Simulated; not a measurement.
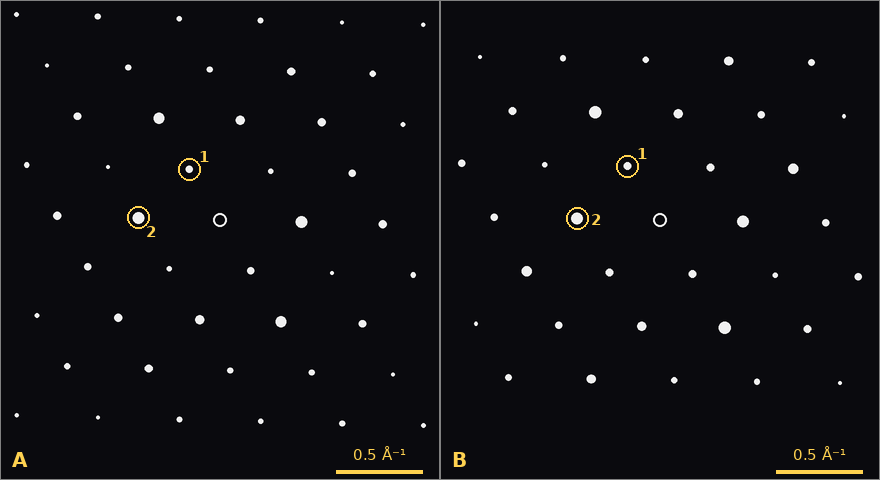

Kinematic electron diffraction patterns (200 kV, B = 0.5 Å², same scale) along [111] of the run's own cell, for the start and the end of one relaxation of NaReS2 with DFT, PAW plane waves, lda. k mesh 7×7×7. The start is a generated model structure, and the relaxation ends in the nearest stationary point of its symmetry, not necessarily the ground state. Spot 1 is -1 0 1 and spot 2 is -1 -1 2 in both.

Start structure:

```yaml
crystal:
  lattice:
    - [1.74035, 3.01438, 0.00000]
    - [-1.74035, 3.01438, 0.00000]
    - [-1.74035, 1.00479, 6.88316]
  atoms:
    - { symbol: Re, position: [0.00000, 0.00000, 0.00000] }
    - { symbol: Na, position: [0.50000, 0.00000, 0.50000] }
    - { symbol: S, position: [0.27400, 0.45200, 0.82200] }
    - { symbol: S, position: [0.72600, 0.54800, 0.17800] }
```

Question: Which pattern belongs to the start structure, and which to the relaxed one?

Answer: A is the start: its cell gives d(1) = 2.894 Å, d(2) = 2.108 Å and an angle of 57.6°. B is the relaxed structure, with d(1) = 2.731 Å (-5.6 %), d(2) = 2.071 Å (-1.8 %) and 58.1°.

Question: Name reflections whose intensity changes strongly on relaxation.

Answer: 0 1 -1 goes from 2.3 to 16 % of the strongest spot; 1 2 -3 goes from 17 to 53 % of the strongest spot; 1 -2 1 goes from 20 to 36 % of the strongest spot.

Question: What did the relaxation do to the structure and the energy?

Answer: The volume changed by -9.3 % to 16.37 Å³ an atom; with the mean shift removed, the atoms moved by up to 0.23 Å relative to the cell; the space group stayed R-3m (No. 166); the free energy fell by 80 meV an atom. Relaxed cell: a = 3.262 Å, b = 3.262 Å, c = 7.350 Å, α = 77.18°, β = 90.00°, γ = 60.00°.

Run time: the run behind this (4 atoms in its input) took 42 s of wall time on 2 threads of Arm Neoverse V1. The command was `dft run input.yaml --threads 2 --pin off --max-ram 3584MiB --backend cpu --events-out ev --progress --plain --runs-dir out`. The host was shared, and the program was a development build.
